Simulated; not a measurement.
# CoNiGe₄: a changed input and its effect

System: CoNiGe₄ (Aea2, 12 atoms in the cell).
Method of run 1: DFT PBE, scalar-relativistic, plane waves, PAW, no spin polarisation.

The structure was made by a generator, so it may or may not be a known phase. Text and figures count atoms from 1; the logs count them from 0 in places.

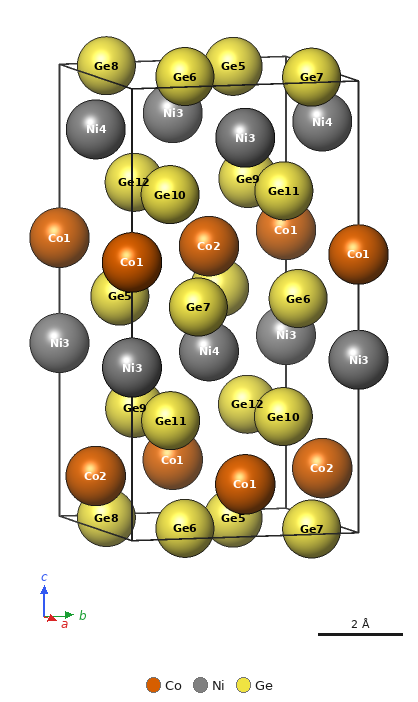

The structure (spheres-only view of the cell 2 times as large as that of the calculation, set on its symmetry axes, seen slightly off an axis; atoms are numbered from 1 in the order of the input). An atom can appear more than once, as a periodic image.

**Input file, run 1**
```yaml
crystal:
  lattice:
    - [5.722391, 0.0, 0.0]
    - [0.0, 2.862885, 5.471055]
    - [0.0, -2.862885, 5.471055]
  atoms:
    - { symbol: Co, position: [0.0, 0.615965, 0.615965] }
    - { symbol: Co, position: [0.5, 0.115965, 0.115965] }
    - { symbol: Ni, position: [0.0, 0.383091, 0.383091] }
    - { symbol: Ni, position: [0.5, 0.883091, 0.883091] }
    - { symbol: Ge, position: [0.342884, 0.659315, 0.345938] }
    - { symbol: Ge, position: [0.657116, 0.345938, 0.659315] }
    - { symbol: Ge, position: [0.842884, 0.845938, 0.159315] }
    - { symbol: Ge, position: [0.157116, 0.159315, 0.845938] }
    - { symbol: Ge, position: [0.253246, 0.498472, 0.997218] }
    - { symbol: Ge, position: [0.746754, 0.997218, 0.498472] }
    - { symbol: Ge, position: [0.753246, 0.497218, 0.998472] }
    - { symbol: Ge, position: [0.246754, 0.998472, 0.497218] }
basis:
  ecutwfc: 420
kpoints:
  mp_grid: { grid: [4, 4, 4] }
hamiltonian:
  xc: pbe
scf:
  occupations: { method: gaussian, width: 0.1 }
  lower_state_search: "off"
output:
  forces: true
  stress: true
  eigenvalues: true
```

Command:
```bash
dft run input.yaml --threads 4 --pin off --max-ram 8192MiB --backend cpu --events-out ev --progress --plain --runs-dir out
```

Hardware: 4 threads of AMD EPYC (Zen 5), 16 GiB of memory available, shared host.

**Output, shortened to warnings, some set-up lines, iterations and results (run 1)**
```
Basis set: ecut = 420 eV, 3545 PW (Γ), exchange–correlation on 80×90×90 points (8 copies of the dense FFT grid, shifted against one another)
Symmetry: 4 space group operations
k-points: 21 of 64 (time reversal used)
Initial density: superposition of atomic densities (neutral atoms: chi_scale 0, normalization atom), corrected by the library's trained network
[...]
SCF iter   1: F=—  HF=-56293.681975 eV  |F-HF|=—  |Δ(HF+E_count)|=         —  Δρ=8.56e-3  dr2=1.02e-1  ethr=1.77e-3  ⟨swp⟩=5.0  Hψ=7481  notcnv=0  defer=75
SCF iter   2: F=—  HF=-56293.675892 eV  |F-HF|=—  |Δ(HF+E_count)|=   6.08e-3  Δρ=3.30e-3  dr2=1.94e-2  ethr=5.59e-5  ⟨swp⟩=1.2  Hψ=2677  notcnv=0  defer=77
SCF iter   3: F=—  HF=-56293.674517 eV  |F-HF|=—  |Δ(HF+E_count)|=   1.37e-3  Δρ=1.10e-3  dr2=3.52e-3  ethr=1.06e-5  ⟨swp⟩=1.5  Hψ=2149  notcnv=0  defer=77
SCF iter   4: F=—  HF=-56293.674258 eV  |F-HF|=—  |Δ(HF+E_count)|=   2.59e-4  Δρ=2.76e-4  dr2=2.79e-4  ethr=1.93e-6  ⟨swp⟩=2.0  Hψ=2482  notcnv=0  defer=77
SCF iter   5: F=—  HF=-56293.674233 eV  |F-HF|=—  |Δ(HF+E_count)|=   2.50e-5  Δρ=1.29e-4  dr2=4.69e-5  ethr=1.54e-7  ⟨swp⟩=2.0  Hψ=3633  notcnv=0  defer=77
SCF iter   6: F=—  HF=-56293.674158 eV  |F-HF|=—  |Δ(HF+E_count)|=   7.52e-5  Δρ=4.99e-5  dr2=8.80e-6  ethr=2.57e-8  ⟨swp⟩=2.0  Hψ=3632  notcnv=0  defer=77
SCF iter   7: F=—  HF=-56293.674157 eV  |F-HF|=—  |Δ(HF+E_count)|=   4.93e-7  Δρ=2.70e-5  dr2=2.00e-6  ethr=4.84e-9  ⟨swp⟩=2.0  Hψ=3647  notcnv=0  defer=77
SCF iter   8: F=—  HF=-56293.674157 eV  |F-HF|=—  |Δ(HF+E_count)|=   4.38e-7  Δρ=1.07e-5  dr2=2.80e-7  ethr=1.10e-9  ⟨swp⟩=2.0  Hψ=3638  notcnv=0  defer=77
SCF iter   9: F=-56293.674157 eV  HF=-56293.674157 eV  |F-HF|=3.78e-8  |Δ(HF+E_count)|=   1.66e-8  Δρ=5.11e-6  dr2=7.28e-8  ethr=5.49e-11  ⟨swp⟩=9.2  Hψ=9820  notcnv=0
SCF 1 converged in 9 iterations: F = -56293.674157 eV  dr2 = 7.28e-8
SCF converged after 9 iterations
Free energy (F): -56293.674157 eV
Harris-Foulkes:  -56293.674157 eV  (|F-HF|=3.78e-8)
Internal energy: -56293.665828 eV  (E = F + TS)
E sigma→0 (E₀):  -56293.669992 eV
Entropy (-TS):   -0.008329 eV (-0.694 meV/atom)
Fermi energy:    13.984859 eV
--- Per-component energies (eV) ---
  E_band       = -1961.247733
  E_kinetic    = 2375.597187
  E_local      = -31654.023501  (includes V_loc(G=0)·N_el)
  E_nonlocal   = 5532.176765
  E_hartree    = 13739.587921
  E_xc         = -1096.876080
  E_vxc        = -1152.737997  (∫ρ·V_xc dr)
  E_paw        = -22454.699721  (= ΣΔE_a)
  E_vpaw       = -4541.455985  (= ΣTr[D̂ρ^β])
  E_aug_tail   = 0.003388  (compensation charges beyond the density's cutoff)
  E_ewald      = -22735.431787
  E_smearing   = -0.008329  (= −TS)
  E_closure    = -0.000000  (closes the sum)
  Σ components = -56293.674157   (vs F -56293.674157, Δ=0.00e0)
--- Forces (eV/Å), atoms counted from 1 ---
  atom   1  Co    -0.00000000     0.00000000     0.02910501
  atom   2  Co    -0.00000000     0.00000000     0.02910501
  atom   3  Ni     0.00000000     0.00000000    -0.01834487
  atom   4  Ni     0.00000000    -0.00000000    -0.01834487
  atom   5  Ge     0.00231137    -0.02091979    -0.00555621
  atom   6  Ge    -0.00231137     0.02091979    -0.00555621
  atom   7  Ge     0.00231137     0.02091979    -0.00555621
  atom   8  Ge    -0.00231137    -0.02091979    -0.00555621
  atom   9  Ge    -0.00161658     0.00069494     0.00020313
  atom  10  Ge     0.00161658    -0.00069494     0.00020313
  atom  11  Ge    -0.00161658    -0.00069494     0.00020313
  atom  12  Ge     0.00161658     0.00069494     0.00020313
  max |Σ_I F_I| component: 1.08e-4 eV/Å
--- Stress (GPa, compression-positive) ---
       -0.273367       0.000000       0.000000
        0.000000      -0.029117       0.000000
        0.000000       0.000000      -0.902209
  P = ⅓ Tr σ = -0.4016 GPa (-4.016 kbar)
```

The input of run 2 differs as follows (lines with − go, lines with + come):
```diff
-    - { symbol: Co, position: [0.0, 0.615965, 0.615965] }
-    - { symbol: Co, position: [0.5, 0.115965, 0.115965] }
-    - { symbol: Ni, position: [0.0, 0.383091, 0.383091] }
-    - { symbol: Ni, position: [0.5, 0.883091, 0.883091] }
+    - { symbol: Co, position: [0.0, 0.615965, 0.615965], spin: 3.0 }
+    - { symbol: Co, position: [0.5, 0.115965, 0.115965], spin: 3.0 }
+    - { symbol: Ni, position: [0.0, 0.383091, 0.383091], spin: 2.0 }
+    - { symbol: Ni, position: [0.5, 0.883091, 0.883091], spin: 2.0 }
+  populations: true
+magnetization:
+  spin_polarized: true
```

What does this change do to the results?

The energy is the same within 0.01 meV per atom. With spin allowed, the absolute moment of the cell comes to 0.00 μB. The SCF takes 18 iterations against 9. On the same kind of shared host run 2 took about 4 times as long. The two runs start from different initial densities, which also moves the count.

**Output, shortened to warnings, some set-up lines, iterations and results (run 2)**
```
WARN: the starting moments were not kept: the SCF closed with an absolute magnetisation of 1.0e-5 μB, where they sum to 10 μB in size (4 sites). That is at most 0.1 of that sum. Measured as dr2_m measures the in/out step, that magnetisation stands 1.4e-11 eV from none, at or under the dr2_threshold of 1.0e-7 eV: it is no larger than a step whose dr2_m would equal this threshold. The system may …
Basis set: ecut = 420 eV, 3545 PW (Γ), exchange–correlation on 80×90×90 points (8 copies of the dense FFT grid, shifted against one another)
Symmetry: 4 space group operations
k-points: 21 of 64 (time reversal used)
Initial density: superposition of atomic densities (chi_scale 0.1, normalization cell)
[...]
SCF iter   1: F=—  HF=-56295.745626 eV  |F-HF|=—  |Δ(HF+E_count)|=         —  Δρ=2.09e-1 (↑6.02e-2 ↓2.09e-1)  dr2=4.75e1  dr2_m=2.86e1  M=1.266 μB ∫|m|=2.771 μB  β_m=0.30  …
SCF iter   2: F=—  HF=-56292.382290 eV  |F-HF|=—  |Δ(HF+E_count)|=    3.36e0  Δρ=1.39e-1 (↑1.39e-1 ↓7.08e-2)  dr2=9.95e0  dr2_m=1.58e1  M=2.647 μB ∫|m|=5.069 μB  β_m=0.30  …
SCF iter   3: F=—  HF=-56292.962611 eV  |F-HF|=—  |Δ(HF+E_count)|=   5.80e-1  Δρ=1.32e-1 (↑7.25e-2 ↓1.32e-1)  dr2=1.44e1  dr2_m=1.60e1  M=1.273 μB ∫|m|=3.348 μB  β_m=0.50  …
SCF iter   4: F=—  HF=-56294.179245 eV  |F-HF|=—  |Δ(HF+E_count)|=    1.22e0  Δρ=1.01e-1 (↑1.01e-1 ↓6.57e-2)  dr2=2.11e1  dr2_m=4.90e0  M=1.383 μB ∫|m|=3.479 μB  β_m=0.29  …
SCF iter   5: F=—  HF=-56295.184396 eV  |F-HF|=—  |Δ(HF+E_count)|=    1.01e0  Δρ=8.54e-2 (↑8.54e-2 ↓7.14e-2)  dr2=2.88e1  dr2_m=1.65e0  M=0.507 μB ∫|m|=1.868 μB  β_m=0.36  …
[... 9 lines ...]
SCF iter  15: F=—  HF=-56293.674157 eV  |F-HF|=—  |Δ(HF+E_count)|=   4.06e-6  Δρ=4.44e-5 (↑4.44e-5 ↓3.95e-5)  dr2=1.06e-5  dr2_m=2.32e-8  M=0.000 μB ∫|m|=0.000 μB  β_m=0.85  …
SCF iter  16: F=—  HF=-56293.674157 eV  |F-HF|=—  |Δ(HF+E_count)|=   3.32e-7  Δρ=2.07e-5 (↑2.07e-5 ↓1.85e-5)  dr2=2.24e-6  dr2_m=4.17e-9  M=0.000 μB ∫|m|=0.000 μB  β_m=0.77  …
SCF iter  17: F=—  HF=-56293.674157 eV  |F-HF|=—  |Δ(HF+E_count)|=   1.09e-7  Δρ=4.73e-6 (↑4.68e-6 ↓4.73e-6)  dr2=1.33e-7  dr2_m=6.78e-11  M=0.000 μB ∫|m|=0.000 μB  β_m=0.61  …
SCF iter  18: F=-56293.674157 eV  HF=-56293.674157 eV  |F-HF|=1.28e-8  |Δ(HF+E_count)|=   8.53e-9  Δρ=1.80e-6 (↑1.80e-6 ↓1.63e-6)  dr2=1.68e-8  dr2_m=4.19e-11  M=0.000 μB …
SCF 1 converged in 18 iterations: F = -56293.674157 eV  dr2 = 1.68e-8
SCF converged after 18 iterations
Magnetization: 0.0000 μB (91.0000 up, 91.0000 down)
Absolute magnetization: 0.0000 μB (∫|ρ↑−ρ↓|, with the PAW one-centre terms)
Spin contamination: 0.0000 ħ² per cell (⟨S²⟩ above its minimum at these occupations)
Per-site moments (μB) at R_I (Å): [(-1.0136076017965037e-6, 1.021760688397569), (-1.013607601486487e-6, 1.021760688397569), (9.484188950594902e-7, 1.0289875095648355), (9.484188955348064e-7, 1.0289875095648353), (9.811061639528302e-8, 1.0265204239725412), (9.81106163579524e-8, 1.026520423972541), …
Free energy (F): -56293.674157 eV
Harris-Foulkes:  -56293.674157 eV  (|F-HF|=1.28e-8)
Internal energy: -56293.665828 eV  (E = F + TS)
E sigma→0 (E₀):  -56293.669992 eV
Entropy (-TS):   -0.008329 eV (-0.694 meV/atom)
Fermi energy:    13.984851 eV
--- Per-component energies (eV) ---
  E_band       = -1961.245895
  E_kinetic    = 2375.597807
  E_local      = -31654.036438  (includes V_loc(G=0)·N_el)
  E_nonlocal   = 5532.179744
  E_hartree    = 13739.599087
  E_xc         = -1096.875832
  E_vxc        = -1152.737696  (∫ρ·V_xc dr)
  E_paw        = -22454.701798  (= ΣΔE_a)
  E_vpaw       = -4541.451835  (= ΣTr[D̂ρ^β])
  E_aug_tail   = 0.003388  (compensation charges beyond the density's cutoff)
  E_ewald      = -22735.431787
  E_smearing   = -0.008329  (= −TS)
  E_closure    = 0.000000  (closes the sum)
  Σ components = -56293.674157   (vs F -56293.674157, Δ=0.00e0)
--- Forces (eV/Å), atoms counted from 1 ---
  atom   1  Co     0.00000000    -0.00000000     0.02899959
  atom   2  Co     0.00000000     0.00000000     0.02899959
  atom   3  Ni    -0.00000000     0.00000000    -0.01831230
  atom   4  Ni    -0.00000000     0.00000000    -0.01831230
  atom   5  Ge     0.00230684    -0.02091644    -0.00553551
  atom   6  Ge    -0.00230684     0.02091644    -0.00553551
  atom   7  Ge     0.00230684     0.02091644    -0.00553551
  atom   8  Ge    -0.00230684    -0.02091644    -0.00553551
  atom   9  Ge    -0.00161610     0.00069504     0.00019768
  atom  10  Ge     0.00161610    -0.00069504     0.00019768
  atom  11  Ge    -0.00161610    -0.00069504     0.00019768
  atom  12  Ge     0.00161610     0.00069504     0.00019768
  max |Σ_I F_I| component: 2.32e-5 eV/Å
--- Stress (GPa, compression-positive) ---
       -0.273277       0.000000       0.000000
        0.000000      -0.029017       0.000000
        0.000000       0.000000      -0.902126
  P = ⅓ Tr σ = -0.4015 GPa (-4.015 kbar)
[...]
```

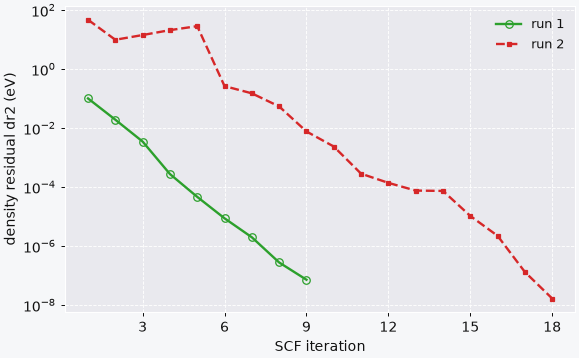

Convergence of the two runs: density residual dr2 against the SCF iteration. Run 1 takes 9 iterations in all, and run 2 takes 18.

**The two runs side by side**

```tsv
quantity	run 1	run 2
outcome	converged	converged
free energy per atom (eV)	−4691.1395	−4691.1395
energy per atom, smearing taken to zero (eV)	−4691.1392	−4691.1392
gap on the mesh (eV)	0.00	0.00
pressure (GPa)	−0.40	−0.40
largest force (eV/Å)	0.029	0.029
SCF iterations	9	18
irreducible k-points	21	21
plane waves at Γ	3545	3545
net moment of the cell (μB)	–	0.00
absolute moment of the cell (μB)	–	0.00
wall time (shared host)	2.9 s	12 s
```

For run 1: The run has no spin polarisation, so a magnetic state may lie lower. For run 2: Warnings: some starting moments were not kept.
